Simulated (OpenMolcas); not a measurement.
**A workflow on C2 (SMILES [C]#[C])**

Wanted: a single-point energy (HF/ANO-L-MB), then a single-point energy (CASSCF(8,8)/ANO-L-VTZP), then the energy (CASPT2(8,8)/ANO-L-VTZP) of C2. 

The calculation is run with OpenMolcas 26.06.

### 1 The structure to begin with

The species is C2 (2 atoms), meant as a singlet with charge 0. SMILES: `[C]#[C]`. The shape is that of a PBE0-D4/def2-TZVP optimisation.

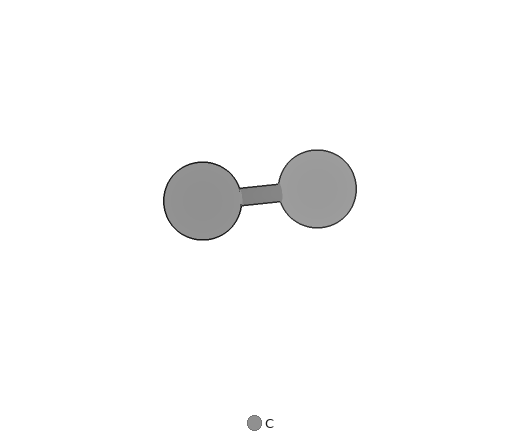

The structure, seen from a chosen angle (carbon grey).

### 2 The energy at HF/ANO-L-MB (run 1)

File mol.xyz:

```xyz
2

C      0.000000     0.000000    -0.042700
C      0.000000     0.000000     1.203460
```

File step1.inp:

```
* C2 Hartree-Fock
&GATEWAY
Coord=mol.xyz
Basis=ANO-L-MB
Group=NoSym
&SEWARD
&SCF
PrOrbitals=0
```

On the command line:

```console
export MOLCAS_MEM=1860
pymolcas step1.inp > step1.log
```

Log:

```text
--- Start Module: gateway ---
[...]
--- Stop Module: gateway /rc=_RC_ALL_IS_WELL_ ---
--- Start Module: seward ---
[...]
      Basis functions           10
--- Stop Module: seward /rc=_RC_ALL_IS_WELL_ ---
--- Start Module: scf ---
[...]
       Convergence after   7 Iterations
[...]
::    Total SCF energy                                -75.2651221037
[...]
      Total spin, S                                     0.0000000000
[...]
      Total electronic charge=   12.000000
      Total            charge=   -0.000000
[...]
      Dipole Moment (debye):
      Origin of the operator (angstrom)=    0.0000    0.0000    0.5804
                   X=  5.8149E-16               Y=  1.0512E-15               Z= -1.2349E-14           Total=  1.2408E-14
      Quadrupole Moment (debye*angstrom):
[...]
--- Stop Module: scf /rc=_RC_ALL_IS_WELL_ ---
[...]
```

Wall time 1.8 s (1 thread of Arm Neoverse V1, shared host); peak memory 0.37 GiB.

### 3 The energy at CASSCF(8,8)/ANO-L-VTZP (RICD fitting) (run 2)

mol.xyz is that of step 2.

File step2.input:

```
* C2 CASSCF

&gateway
 coord = mol.xyz
 basis = ANO-L-MB
 group = NoSym

&seward

&rasscf
 fileorb = $CurrDir/step1.ScfOrb
 spin = 1
 nactel = 8 0 0
 inactive = 2
 ras2 = 8
 orblisting = Nothing
>>> COPY $Project.RunFile RUNFIL1
>>> COPY $Project.RasOrb INPORB

&gateway
 coord = mol.xyz
 basis = ANO-L-VTZP
 group = NoSym
 ricd

&seward
>>> COPY $Project.RunFile RUNFIL2

&expbas

&rasscf
 fileorb = $Project.ExpOrb
 spin = 1
 nactel = 8 0 0
 inactive = 2
 ras2 = 8
 orblisting = Nothing
 orbappear = Compact
```

On the command line:

```console
export MOLCAS_MEM=1860
pymolcas step2.input > step2.log
```

Log:

```text
--- Start Module: gateway ---
[...]
--- Stop Module: gateway /rc=_RC_ALL_IS_WELL_ ---
[...]
      Basis functions           10
[...]
      Number of active orbitals                  8
[...]
      Spin quantum number                      0.0
[...]
      Active orbitals                            8
[...]
      Number of CSFs                          1764
[...]
      Number of root(s) required                 1
[...]
      Convergence after  5 iterations
[...]
      printout of CI-coefficients larger than  0.05 for root  1
      energy=     -75.493545
      conf/sym  11111111     Coeff  Weight
             1  22220000   0.83572 0.69843
            23  22200020  -0.12008 0.01442
            32  22ud0ud0   0.11015 0.01213
            41  2u2du0d0  -0.19106 0.03651
            60  22020200  -0.12008 0.01442
            69  2ud2ud00   0.19106 0.03651
[...]
      Natural orbitals and occupation numbers for root  1
      sym 1:   1.986194   1.581044   1.885433   1.885434   0.412931   0.118574   0.118574   0.011817
      ************************************************************************************************************************
      *                                                    Final results                                                     *
[...]
::    RASSCF root number  1 Total energy:    -75.49354500
[...]
      Basis functions           60
[...]
--- Start Module: expbas ---
[...]
--- Stop Module: expbas /rc=_RC_ALL_IS_WELL_ ---
--- Start Module: rasscf ---
[...]
      Convergence after  9 iterations
[...]
      Natural orbitals and occupation numbers for root  1
      sym 1:   1.983848   1.599299   1.890298   1.890298   0.396385   0.113070   0.113070   0.013730
      ************************************************************************************************************************
      *                                                    Final results                                                     *
[...]
::    RASSCF root number  1 Total energy:    -75.64055751
[...]
      Total electronic charge=   12.000000
      Total            charge=   -0.000000
[...]
      Dipole Moment (debye):
      Origin of the operator (angstrom)=    0.0000    0.0000    0.5804
                   X=  1.2884E-10               Y=  7.3984E-09               Z= -3.2430E-07           Total=  3.2438E-07
      Quadrupole Moment (debye*angstrom):
[...]
--- Stop Module: rasscf /rc=_RC_ALL_IS_WELL_ ---
[...]
```

It took 6 s on 1 thread of Arm Neoverse V1, shared host; peak memory 0.37 GiB.

### 4 The energy at CASPT2(8,8)/ANO-L-VTZP (RICD fitting, ipea shift 0.25 Eh, pt2 variant SS) (run 3)

mol.xyz is that of step 3.

File step3.inp:

```
&GATEWAY
COORD = mol.xyz
BASIS = ANO-L-VTZP
GROUP = NoSym
RICD
&SEWARD
&RASSCF
FILEORB = $CurrDir/step2.RasOrb
SPIN = 1
NACTEL = 8 0 0
INACTIVE = 2
RAS2 = 8
ORBLISTING = Nothing
ORBAPPEAR = Compact
&CASPT2
IMAGINARY = 0.2
```

On the command line:

```console
export MOLCAS_MEM=1860
pymolcas step3.inp > step3.log
```

Log:

```text
--- Start Module: gateway ---
[...]
--- Stop Module: gateway /rc=_RC_ALL_IS_WELL_ ---
[...]
      Basis functions           60
[...]
--- Start Module: rasscf ---
[...]
      Number of active orbitals                  8
[...]
      Spin quantum number                      0.0
[...]
      Active orbitals                            8
[...]
      Number of CSFs                          1764
[...]
      Number of root(s) required                 1
[...]
      Convergence after  7 iterations
[...]
      printout of CI-coefficients larger than  0.05 for root  1
      energy=     -75.640558
      conf/sym  11111111     Coeff  Weight
             1  22220000  -0.84274 0.71020
            23  22200020   0.11840 0.01402
            32  22ud0ud0  -0.10829 0.01173
            41  2u2du0d0   0.18326 0.03358
            60  22020200   0.11840 0.01402
            69  2ud2ud00  -0.18326 0.03358
[...]
      Natural orbitals and occupation numbers for root  1
      sym 1:   1.983848   1.599302   1.890302   1.890302   0.396382   0.113067   0.113067   0.013730
      ************************************************************************************************************************
      *                                                    Final results                                                     *
[...]
::    RASSCF root number  1 Total energy:    -75.64055751
[...]
      Total electronic charge=   12.000000
      Total            charge=   -0.000000
[...]
      Dipole Moment (debye):
      Origin of the operator (angstrom)=    0.0000    0.0000    0.5804
                   X=  1.6201E-12               Y=  6.4742E-11               Z=  1.7214E-09           Total=  1.7226E-09
      Quadrupole Moment (debye*angstrom):
[...]
--- Stop Module: rasscf /rc=_RC_ALL_IS_WELL_ ---
[...]
--- Start Module: caspt2 ---
[...]
      E2 (Variational):          -0.1252555493
      Total energy:             -75.7658130613
[...]
      Reference weight:           0.95711
[...]
::    CASPT2 Root  1     Total energy:    -75.76581306
[...]
--- Stop Module: caspt2 /rc=_RC_ALL_IS_WELL_ ---
[...]
```

Run time: 4.8 s. Hardware: 1 thread of Arm Neoverse V1, shared host; peak memory 0.083 GiB.

### 5 Summary of results

| quantity | value |
| --- | --- |
| run 1, HF/ANO-L-MB: total energy | -75.26512 Eh |
| run 1, HF/ANO-L-MB: dipole moment | 0.00 D |
| run 1, HF/ANO-L-MB: HOMO energy | -14.62 eV |
| run 1, HF/ANO-L-MB: LUMO energy | -5.16 eV |
| run 1, HF/ANO-L-MB: HOMO–LUMO gap | 9.46 eV |
| run 2, CASSCF(8,8)/ANO-L-VTZP: total energy | -75.64056 Eh |
| run 2, CASSCF(8,8)/ANO-L-VTZP: dipole moment (CASSCF density) | 0.00 D |
| run 3, CASPT2(8,8)/ANO-L-VTZP: total energy | -75.76581 Eh |
| run 3, CASPT2(8,8)/ANO-L-VTZP: dipole moment (CASSCF density) | 0.00 D |
